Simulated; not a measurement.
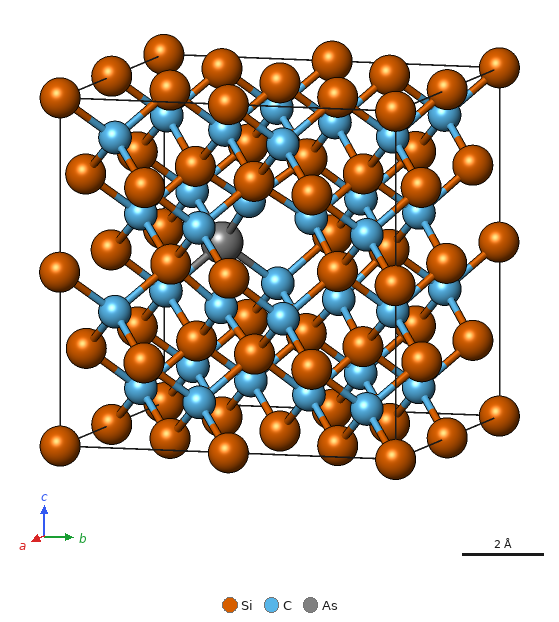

Figure 1. The structure as given in the input (ball-and-stick view of the cell of the calculation, seen slightly off an axis). An atom can appear more than once, as a periodic image.

## Run report: Si₃₀C₃₂As, nudged elastic band (part 1 of 5)

The run: nudged elastic band of Si₃₀C₃₂As (defect cell, 63 atoms in the cell). Method and program: DFT, PBEsol, PAW, plane waves.

**Input**
```yaml
crystal:
  lattice:
    - [8.713706, 0.000000, 0.000000]
    - [0.000000, 8.713706, 0.000000]
    - [0.000000, 0.000000, 8.713706]
  atoms:
    - { symbol: Si, position: [0.999204, 0.999088, 0.999455] }
    - { symbol: Si, position: [0.997147, 0.996983, 0.498454] }
    - { symbol: Si, position: [0.998902, 0.500540, 0.999415] }
    - { symbol: Si, position: [0.997560, 0.501587, 0.500637] }
    - { symbol: Si, position: [0.500677, 0.998734, 0.999436] }
    - { symbol: Si, position: [0.501731, 0.997432, 0.500655] }
    - { symbol: Si, position: [0.500035, 0.499908, 0.999690] }
    - { symbol: Si, position: [0.249944, 0.249819, 0.999521] }
    - { symbol: Si, position: [0.249620, 0.749189, 0.999970] }
    - { symbol: Si, position: [0.251467, 0.748148, 0.500269] }
    - { symbol: Si, position: [0.749335, 0.249497, 0.999956] }
    - { symbol: Si, position: [0.748343, 0.251259, 0.500317] }
    - { symbol: Si, position: [0.749348, 0.749204, 0.998743] }
    - { symbol: Si, position: [0.748265, 0.748137, 0.498473] }
    - { symbol: Si, position: [0.248366, 0.997081, 0.247810] }
    - { symbol: Si, position: [0.250635, 0.997647, 0.751182] }
    - { symbol: Si, position: [0.252424, 0.501828, 0.248926] }
    - { symbol: Si, position: [0.248821, 0.502929, 0.750402] }
    - { symbol: Si, position: [0.749374, 0.999738, 0.248946] }
    - { symbol: Si, position: [0.749459, 0.998093, 0.749615] }
    - { symbol: Si, position: [0.747784, 0.500756, 0.251547] }
    - { symbol: Si, position: [0.748395, 0.499664, 0.747719] }
    - { symbol: Si, position: [0.997231, 0.248211, 0.247805] }
    - { symbol: Si, position: [0.997788, 0.250507, 0.751191] }
    - { symbol: Si, position: [0.999885, 0.749236, 0.248956] }
    - { symbol: Si, position: [0.998213, 0.749309, 0.749594] }
    - { symbol: Si, position: [0.501920, 0.252224, 0.248857] }
    - { symbol: Si, position: [0.503060, 0.248686, 0.750424] }
    - { symbol: Si, position: [0.500887, 0.747560, 0.251646] }
    - { symbol: Si, position: [0.499798, 0.748262, 0.747717] }
    - { symbol: C, position: [0.124765, 0.124634, 0.124583] }
    - { symbol: C, position: [0.120992, 0.120855, 0.626503], spin: 0.125 }
    - { symbol: C, position: [0.124173, 0.624260, 0.123932] }
    - { symbol: C, position: [0.124267, 0.625295, 0.624978] }
    - { symbol: C, position: [0.624417, 0.123992, 0.123902] }
    - { symbol: C, position: [0.625446, 0.124140, 0.624975] }
    - { symbol: C, position: [0.625245, 0.625104, 0.124484] }
    - { symbol: C, position: [0.635218, 0.635099, 0.633324], spin: 0.125 }
    - { symbol: C, position: [0.374826, 0.374680, 0.124415] }
    - { symbol: C, position: [0.366648, 0.366526, 0.638056], spin: 0.125 }
    - { symbol: C, position: [0.375372, 0.874919, 0.124204] }
    - { symbol: C, position: [0.374521, 0.875428, 0.625009] }
    - { symbol: C, position: [0.875076, 0.375218, 0.124161] }
    - { symbol: C, position: [0.875553, 0.374375, 0.625015] }
    - { symbol: C, position: [0.874728, 0.874570, 0.124353] }
    - { symbol: C, position: [0.874896, 0.874744, 0.624485] }
    - { symbol: C, position: [0.376914, 0.122054, 0.372128], spin: 0.125 }
    - { symbol: C, position: [0.374696, 0.123923, 0.875483] }
    - { symbol: C, position: [0.366492, 0.633865, 0.366806], spin: 0.125 }
    - { symbol: C, position: [0.375053, 0.625160, 0.875031] }
    - { symbol: C, position: [0.875159, 0.124064, 0.374786] }
    - { symbol: C, position: [0.874470, 0.124154, 0.874816] }
    - { symbol: C, position: [0.875564, 0.625323, 0.373945] }
    - { symbol: C, position: [0.874836, 0.624224, 0.874830] }
    - { symbol: C, position: [0.122160, 0.376788, 0.372096], spin: 0.125 }
    - { symbol: C, position: [0.124073, 0.374540, 0.875485] }
    - { symbol: C, position: [0.124245, 0.875011, 0.374805] }
    - { symbol: C, position: [0.124290, 0.874337, 0.874828] }
    - { symbol: C, position: [0.634191, 0.366152, 0.366593], spin: 0.125 }
    - { symbol: C, position: [0.625293, 0.374925, 0.875025] }
    - { symbol: C, position: [0.625459, 0.875449, 0.373938] }
    - { symbol: C, position: [0.624379, 0.874685, 0.874825] }
    - { symbol: As, position: [0.250542, 0.250399, 0.500018], spin: 0.125 }
  symmetry: { detect: false }
kpoints:
  mp_grid: { grid: [1, 1, 1], shift: [0.25, 0.25, 0.25] }
hamiltonian:
  xc: pbesol
magnetization:
  spin_polarized: true
scf:
  occupations: { method: fermi_dirac, width: 0.01 }
neb:
  images: 5
  f_tol: 0.06
  max_iterations: 90
  relax_end_points: true
  final_atoms:
    - { symbol: Si, position: [0.999204, 0.999088, 0.999455] }
    - { symbol: Si, position: [0.997147, 0.996983, 0.498454] }
    - { symbol: Si, position: [0.998902, 0.500540, 0.999415] }
    - { symbol: Si, position: [0.997560, 0.501587, 0.500637] }
    - { symbol: Si, position: [0.500677, 0.998734, 0.999436] }
    - { symbol: Si, position: [0.501731, 0.997432, 0.500655] }
    - { symbol: Si, position: [0.500035, 0.499908, 0.999690] }
    - { symbol: Si, position: [0.249944, 0.249819, 0.999521] }
    - { symbol: Si, position: [0.249620, 0.749189, 0.999970] }
    - { symbol: Si, position: [0.251467, 0.748148, 0.500269] }
    - { symbol: Si, position: [0.749335, 0.249497, 0.999956] }
    - { symbol: Si, position: [0.748343, 0.251259, 0.500317] }
    - { symbol: Si, position: [0.749348, 0.749204, 0.998743] }
    - { symbol: Si, position: [0.748265, 0.748137, 0.498473] }
    - { symbol: Si, position: [0.248366, 0.997081, 0.247810] }
    - { symbol: Si, position: [0.250635, 0.997647, 0.751182] }
    - { symbol: Si, position: [0.252424, 0.501828, 0.248926] }
    - { symbol: Si, position: [0.248821, 0.502929, 0.750402] }
    - { symbol: Si, position: [0.749374, 0.999738, 0.248946] }
    - { symbol: Si, position: [0.749459, 0.998093, 0.749615] }
    - { symbol: Si, position: [0.747784, 0.500756, 0.251547] }
    - { symbol: Si, position: [0.748395, 0.499664, 0.747719] }
    - { symbol: Si, position: [0.997231, 0.248211, 0.247805] }
    - { symbol: Si, position: [0.997788, 0.250507, 0.751191] }
    - { symbol: Si, position: [0.999885, 0.749236, 0.248956] }
    - { symbol: Si, position: [0.998213, 0.749309, 0.749594] }
    - { symbol: Si, position: [0.501920, 0.252224, 0.248857] }
    - { symbol: Si, position: [0.503060, 0.248686, 0.750424] }
    - { symbol: Si, position: [0.500887, 0.747560, 0.251646] }
    - { symbol: Si, position: [0.499798, 0.748262, 0.747717] }
    - { symbol: C, position: [0.124765, 0.124634, 0.124583] }
    - { symbol: C, position: [0.120992, 0.120855, 0.626503], spin: 0.125 }
    - { symbol: C, position: [0.124173, 0.624260, 0.123932] }
    - { symbol: C, position: [0.124267, 0.625295, 0.624978] }
    - { symbol: C, position: [0.624417, 0.123992, 0.123902] }
    - { symbol: C, position: [0.625446, 0.124140, 0.624975] }
    - { symbol: C, position: [0.625245, 0.625104, 0.124484] }
    - { symbol: C, position: [0.635218, 0.635099, 0.633324], spin: 0.125 }
    - { symbol: C, position: [0.374826, 0.374680, 0.124415] }
    - { symbol: C, position: [0.366648, 0.366526, 0.638056], spin: 0.125 }
    - { symbol: C, position: [0.375372, 0.874919, 0.124204] }
    - { symbol: C, position: [0.374521, 0.875428, 0.625009] }
    - { symbol: C, position: [0.875076, 0.375218, 0.124161] }
    - { symbol: C, position: [0.875553, 0.374375, 0.625015] }
    - { symbol: C, position: [0.874728, 0.874570, 0.124353] }
    - { symbol: C, position: [0.874896, 0.874744, 0.624485] }
    - { symbol: C, position: [0.376914, 0.122054, 0.372128], spin: 0.125 }
    - { symbol: C, position: [0.374696, 0.123923, 0.875483] }
    - { symbol: C, position: [0.366492, 0.633865, 0.366806], spin: 0.125 }
    - { symbol: C, position: [0.375053, 0.625160, 0.875031] }
    - { symbol: C, position: [0.875159, 0.124064, 0.374786] }
    - { symbol: C, position: [0.874470, 0.124154, 0.874816] }
    - { symbol: C, position: [0.875564, 0.625323, 0.373945] }
    - { symbol: C, position: [0.874836, 0.624224, 0.874830] }
    - { symbol: C, position: [0.122160, 0.376788, 0.372096], spin: 0.125 }
    - { symbol: C, position: [0.124073, 0.374540, 0.875485] }
    - { symbol: C, position: [0.124245, 0.875011, 0.374805] }
    - { symbol: C, position: [0.124290, 0.874337, 0.874828] }
    - { symbol: C, position: [0.634191, 0.366152, 0.366593], spin: 0.125 }
    - { symbol: C, position: [0.625293, 0.374925, 0.875025] }
    - { symbol: C, position: [0.625459, 0.875449, 0.373938] }
    - { symbol: C, position: [0.624379, 0.874685, 0.874825] }
    - { symbol: As, position: [0.500000, 0.500000, 0.500000], spin: 0.125 }
```

Run as:
```bash
dft run in.yaml --threads 4 --pin off --max-ram 42750MiB --runs-dir r --events-out ev --progress --plain --backend cuda --devices 0, --max-vram 37GiB
```

**Output**
```
Pseudopotentials: kind: paw
Functional definition: PBEsol
  exchange = pbesol_x
  correlation = pbesol_c
parallel-image band execution: 3 concurrent image workers
NEB image 0
Crystal: 63 atoms, lattice volume = 661.620 Å³
Basis set: ecut = 420 eV, 13037 PW (Γ), exchange–correlation on 120×120×120 points (8 copies of the dense FFT grid, shifted against one another)
Bands: 195, of which v1, the nominal top of the filled ones, is band 132 counted from 1 (131 counted from 0)
Symmetry: 1 space group operations
k-points: 1
Non-local potential: Si, projectors of the file, l = 0: 2, l = 1: 2, l = 2: 2
Non-local potential: C, projectors of the file, l = 0: 2, l = 1: 2, l = 2: 1
Non-local potential: As, projectors of the file, l = 0: 2, l = 1: 2, l = 2: 3, l = 3: 1
PAW form: soft (Blöchl's): semilocal exchange-correlation on the pseudo side does not see the compensation charge
PAW frozen core: Si, regenerated for the run's functional, and the local potential with it (the file was generated under x = pbe(κ = 0.804, μ = 0.2195149727645171), c = pbe(β = 0.06672455060314922))
PAW frozen core: C, regenerated for the run's functional, and the local potential with it (the file was generated under x = pbe(κ = 0.804, μ = 0.2195149727645171), c = pbe(β = 0.06672455060314922))
PAW frozen core: As, regenerated for the run's functional, and the local potential with it (the file was generated under x = pbe(κ = 0.804, μ = 0.2195149727645171), c = pbe(β = 0.06672455060314922))
PAW one-centre angular grid: Si, 110 points (default); XC on 64 Gauss nodes
PAW one-centre angular grid: C, 110 points (default); XC on 64 Gauss nodes
PAW one-centre angular grid: As, 590 points (default); XC on 64 Gauss nodes
Initial density: superposition of atomic densities (chi_scale 0.1, normalization cell)
Starting moments: Σ|m| = 1 μB on 8 of 63 sites
Initial wavefunctions: pseudopotential atomic-orbital guess
Functional: x = pbesol(κ = 0.804, μ = 0.12345679012345678), c = pbesol(β = 0.046)
SCF iter   1: F=—  HF=-31411.162711 eV  |F-HF|=—  |Δ(HF+E_count)|=         —  Δρ=7.31e-2 (↑7.31e-2 ↓7.28e-2)  dr2=1.75e2  dr2_m=1.73e-1  M=0.993 μB ∫|m|=1.097 μB  β_m=0.30  ethr=3.10e-3  ⟨swp⟩=6.0  Hψ=1772  notcnv=0  defer=56
preconditioner: auto → Resta (q_TF=auto, 2.339 Å⁻¹)  ε∞=4.3  [insulator: Δε(μ)=0.114 eV  Ē_g=12.678 eV  σ=0.010 eV  W_gap=0.99  n_scr=146 (ndim 8)  ℏωp=23.0 eV  f_vac=0.000  D(μ)=0.65/eV (n_scr^D=0)  ε∞_Penn≈4.3]
spin=Collinear: Resta preconditioning applied to the charge; magnetization (m = ρ↑ − ρ↓) channel mixes plain (no charge-response kernel on spin).
SCF iter   2: F=—  HF=-31375.261511 eV  |F-HF|=—  |Δ(HF+E_count)|=    3.59e1  Δρ=4.30e-2 (↑4.30e-2 ↓4.27e-2)  dr2=6.04e1  dr2_m=9.51e-2  M=1.000 μB ∫|m|=1.141 μB  β_m=0.30  ethr=3.10e-3  ⟨swp⟩=3.0  Hψ=723  notcnv=0  defer=114
SCF iter   3: F=—  HF=-31362.150599 eV  |F-HF|=—  |Δ(HF+E_count)|=    1.31e1  Δρ=2.13e-2 (↑2.13e-2 ↓2.13e-2)  dr2=1.70e1  dr2_m=4.34e-2  M=1.000 μB ∫|m|=1.151 μB  β_m=0.30  ethr=3.10e-3  ⟨swp⟩=3.5  Hψ=557  notcnv=0  defer=114
SCF iter   4: F=—  HF=-31359.784687 eV  |F-HF|=—  |Δ(HF+E_count)|=    2.37e0  Δρ=1.44e-2 (↑1.41e-2 ↓1.44e-2)  dr2=6.50e0  dr2_m=2.37e-2  M=1.000 μB ∫|m|=1.183 μB  β_m=0.30  ethr=3.10e-3  ⟨swp⟩=3.0  Hψ=677  notcnv=0  defer=115
SCF iter   5: F=—  HF=-31359.861287 eV  |F-HF|=—  |Δ(HF+E_count)|=   7.66e-2  Δρ=1.42e-2 (↑1.42e-2 ↓1.33e-2)  dr2=1.12e1  dr2_m=1.43e-2  M=1.000 μB ∫|m|=1.142 μB  β_m=0.30  ethr=2.47e-3  ⟨swp⟩=3.0  Hψ=480  notcnv=0  defer=115
SCF iter   6: F=—  HF=-31359.243868 eV  |F-HF|=—  |Δ(HF+E_count)|=   6.17e-1  Δρ=1.20e-2 (↑1.20e-2 ↓1.08e-2)  dr2=8.10e0  dr2_m=1.41e-2  M=1.000 μB ∫|m|=1.238 μB  β_m=0.30  ethr=2.47e-3  ⟨swp⟩=1.5  Hψ=451  notcnv=0  defer=115
SCF iter   7: F=—  HF=-31358.912382 eV  |F-HF|=—  |Δ(HF+E_count)|=   3.31e-1  Δρ=6.94e-3 (↑6.94e-3 ↓5.95e-3)  dr2=2.51e0  dr2_m=1.89e-2  M=1.000 μB ∫|m|=1.388 μB  β_m=0.30  ethr=2.47e-3  ⟨swp⟩=2.0  Hψ=305  notcnv=0  defer=115
SCF iter   8: F=—  HF=-31358.804655 eV  |F-HF|=—  |Δ(HF+E_count)|=   1.08e-1  Δρ=6.00e-3 (↑6.00e-3 ↓4.86e-3)  dr2=1.78e0  dr2_m=1.88e-2  M=1.000 μB ∫|m|=1.512 μB  β_m=0.30  ethr=9.53e-4  ⟨swp⟩=1.0  Hψ=361  notcnv=0  defer=115
SCF iter   9: F=—  HF=-31358.690434 eV  |F-HF|=—  |Δ(HF+E_count)|=   1.14e-1  Δρ=4.31e-3 (↑4.31e-3 ↓2.04e-3)  dr2=2.83e-1  dr2_m=4.05e-2  M=1.436 μB ∫|m|=1.767 μB  β_m=0.30  ethr=6.76e-4  ⟨swp⟩=2.0  Hψ=366  notcnv=0  defer=115
SCF iter  10: F=—  HF=-31358.704845 eV  |F-HF|=—  |Δ(HF+E_count)|=   1.44e-2  Δρ=3.45e-3 (↑3.45e-3 ↓1.72e-3)  dr2=5.92e-2  dr2_m=3.88e-2  M=1.224 μB ∫|m|=1.922 μB  β_m=0.30  ethr=1.08e-4  ⟨swp⟩=1.5  Hψ=366  notcnv=0  defer=115
SCF iter  11: F=—  HF=-31358.731681 eV  |F-HF|=—  |Δ(HF+E_count)|=   2.68e-2  Δρ=5.92e-3 (↑5.92e-3 ↓2.51e-3)  dr2=2.53e-1  dr2_m=1.02e-1  M=1.004 μB ∫|m|=2.371 μB  β_m=0.30  ethr=2.25e-5  ⟨swp⟩=2.0  Hψ=286  notcnv=0  defer=115
SCF iter  12: F=—  HF=-31358.777057 eV  |F-HF|=—  |Δ(HF+E_count)|=   4.54e-2  Δρ=5.72e-3 (↑5.72e-3 ↓2.51e-3)  dr2=1.86e-1  dr2_m=1.02e-1  M=1.000 μB ∫|m|=2.600 μB  β_m=0.30  ethr=2.25e-5  ⟨swp⟩=2.5  Hψ=492  notcnv=0  defer=115
SCF iter  13: F=—  HF=-31358.877149 eV  |F-HF|=—  |Δ(HF+E_count)|=   1.00e-1  Δρ=8.36e-3 (↑8.36e-3 ↓3.44e-3)  dr2=2.26e0  dr2_m=3.81e-2  M=1.000 μB ∫|m|=1.712 μB  β_m=0.30  ethr=2.25e-5  ⟨swp⟩=3.0  Hψ=591  notcnv=0  defer=115
SCF iter  14: F=—  HF=-31358.795768 eV  |F-HF|=—  |Δ(HF+E_count)|=   8.14e-2  Δρ=5.71e-3 (↑5.71e-3 ↓2.27e-3)  dr2=2.13e-1  dr2_m=9.54e-2  M=1.000 μB ∫|m|=2.658 μB  β_m=0.30  ethr=2.25e-5  ⟨swp⟩=3.0  Hψ=508  notcnv=0  defer=115
SCF iter  15: F=—  HF=-31358.841410 eV  |F-HF|=—  |Δ(HF+E_count)|=   4.56e-2  Δρ=5.24e-3 (↑5.24e-3 ↓1.88e-3)  dr2=1.96e-1  dr2_m=7.65e-2  M=1.000 μB ∫|m|=2.773 μB  β_m=0.30  ethr=2.25e-5  ⟨swp⟩=2.0  Hψ=473  notcnv=0  defer=115
SCF iter  16: F=—  HF=-31358.887718 eV  |F-HF|=—  |Δ(HF+E_count)|=   4.63e-2  Δρ=4.82e-3 (↑4.82e-3 ↓1.20e-3)  dr2=2.26e-1  dr2_m=5.46e-2  M=1.000 μB ∫|m|=2.838 μB  β_m=0.30  ethr=2.25e-5  ⟨swp⟩=2.0  Hψ=383  notcnv=0  defer=115
SCF iter  17: F=—  HF=-31358.920588 eV  |F-HF|=—  |Δ(HF+E_count)|=   3.29e-2  Δρ=4.19e-3 (↑4.19e-3 ↓7.92e-4)  dr2=2.09e-1  dr2_m=3.68e-2  M=1.000 μB ∫|m|=2.876 μB  β_m=0.30  ethr=2.25e-5  ⟨swp⟩=2.5  Hψ=464  notcnv=0  defer=115
Mixer restart at iter 17: flushing history
spin-set hold released at iteration 17 (site moments' squared step at or under half its running peak, from the soft ceiling on): the magnetisation degrees of freedom join the quasi-Newton model from the next iteration; the mixer history was flushed
SCF iter  18: F=—  HF=-31358.910615 eV  |F-HF|=—  |Δ(HF+E_count)|=   9.97e-3  Δρ=2.67e-3 (↑2.67e-3 ↓1.70e-3)  dr2=4.65e-2  dr2_m=2.62e-2  M=1.000 μB ∫|m|=2.894 μB  β_m=0.46  ethr=2.25e-5  ⟨swp⟩=3.0  Hψ=503  notcnv=0  defer=115
SCF iter  19: F=—  HF=-31358.930834 eV  |F-HF|=—  |Δ(HF+E_count)|=   2.02e-2  Δρ=1.58e-3 (↑1.58e-3 ↓1.04e-3)  dr2=1.09e-2  dr2_m=9.38e-3  M=1.000 μB ∫|m|=2.936 μB  β_m=0.56  ethr=1.77e-5  ⟨swp⟩=3.0  Hψ=596  notcnv=0  defer=115
SCF iter  20: F=—  HF=-31358.941908 eV  |F-HF|=—  |Δ(HF+E_count)|=   1.11e-2  Δρ=7.26e-4 (↑4.07e-4 ↓7.26e-4)  dr2=3.44e-3  dr2_m=1.80e-3  M=1.000 μB ∫|m|=2.970 μB  β_m=0.63  ethr=4.13e-6  ⟨swp⟩=3.0  Hψ=545  notcnv=0  defer=115
NSCF: frozen V_eff on 1 k-points
NEB image 6
preconditioner: auto → Kerker (q_TF=auto, 2.339 Å⁻¹)  [metal: Δε(μ)=0.011 eV  Ē_g=12.616 eV  σ=0.010 eV  W_gap=0.27  n_scr=146 (ndim 8)  ℏωp=23.0 eV  f_vac=0.000  D(μ)=46.23/eV (n_scr^D=484)]
spin=Collinear: Kerker preconditioning applied to the charge; magnetization (m = ρ↑ − ρ↓) channel mixes plain (no charge-response kernel on spin).
preconditioner: auto → Resta (q_TF=auto, 2.339 Å⁻¹)  ε∞=4.5  [insulator: Δε(μ)=0.073 eV  Ē_g=12.272 eV  σ=0.010 eV  W_gap=0.95  n_scr=146 (ndim 8)  ℏωp=23.0 eV  f_vac=0.000  D(μ)=4.94/eV (n_scr^D=18)  ε∞_Penn≈4.5]
spin=Collinear: Resta preconditioning applied to the charge; magnetization (m = ρ↑ − ρ↓) channel mixes plain (no charge-response kernel on spin).
Mixer restart at iter 15: flushing history
spin-set hold released at iteration 15 (site moments' squared step at or under half its running peak, from the soft ceiling on): the magnetisation degrees of freedom join the quasi-Newton model from the next iteration; the mixer history was flushed
the starting moments were not kept: 1 of 8 ended reversed and 3 kept their direction, counting a site from 0.1 of the cell's largest site moment. The largest reversed, site 31 (counted from 0, in the order of the report's site_moments_mub), started with +0.125 μB and closes at -3.0e-1 μB in its sphere.
NSCF: frozen V_eff on 1 k-points
NEB end point (image 0): max|allowed force component| = 3.606e-1 eV/Å (the criterion of neb.relax_end_points is 1.200e-2)
NEB end point (image 6): max|allowed force component| = 1.758e0 eV/Å (the criterion of neb.relax_end_points is 1.200e-2)
NEB image 0, for its relaxation
Initial density: handed on by an earlier stage of this run
Starting moments: Σ|m| = 1 μB on 8 of 63 sites; this step starts from the density that it was given
Initial wavefunctions: those handed on with the density
preconditioner: auto → Resta (q_TF=auto, 2.339 Å⁻¹)  ε∞=4.8  [insulator: Δε(μ)=0.296 eV  Ē_g=11.796 eV  σ=0.010 eV  W_gap=1.00  n_scr=146 (ndim 8)  ℏωp=23.0 eV  f_vac=0.000  D(μ)=0.00/eV (n_scr^D=0)  ε∞_Penn≈4.8]
spin=Collinear: Resta preconditioning applied to the charge; magnetization (m = ρ↑ − ρ↓) channel mixes plain (no charge-response kernel on spin).
the starting moments were not kept: 1 of 8 ended reversed and 3 kept their direction, counting a site from 0.1 of the cell's largest site moment. The largest reversed, site 37 (counted from 0, in the order of the report's site_moments_mub), started with +0.125 μB and closes at -3.7e-1 μB in its sphere.
NEB image 0, for its relaxation
preconditioner: auto → Resta (q_TF=auto, 2.339 Å⁻¹)  ε∞=4.8  [insulator: Δε(μ)=0.447 eV  Ē_g=11.796 eV  σ=0.010 eV  W_gap=1.00  n_scr=146 (ndim 8)  ℏωp=23.0 eV  f_vac=0.000  D(μ)=0.00/eV (n_scr^D=0)  ε∞_Penn≈4.8]
spin=Collinear: Resta preconditioning applied to the charge; magnetization (m = ρ↑ − ρ↓) channel mixes plain (no charge-response kernel on spin).
the starting moments were not kept: 1 of 8 ended reversed and 3 kept their direction, counting a site from 0.1 of the cell's largest site moment. The largest reversed, site 37 (counted from 0, in the order of the report's site_moments_mub), started with +0.125 μB and closes at -3.8e-1 μB in its sphere.
```

Run time: the PBEsol path search behind this (63 atoms in its input) took 5.6 min on one NVIDIA H100 GPU, with 4 threads of AMD EPYC 7R13. The host was shared, and the program was a development build.
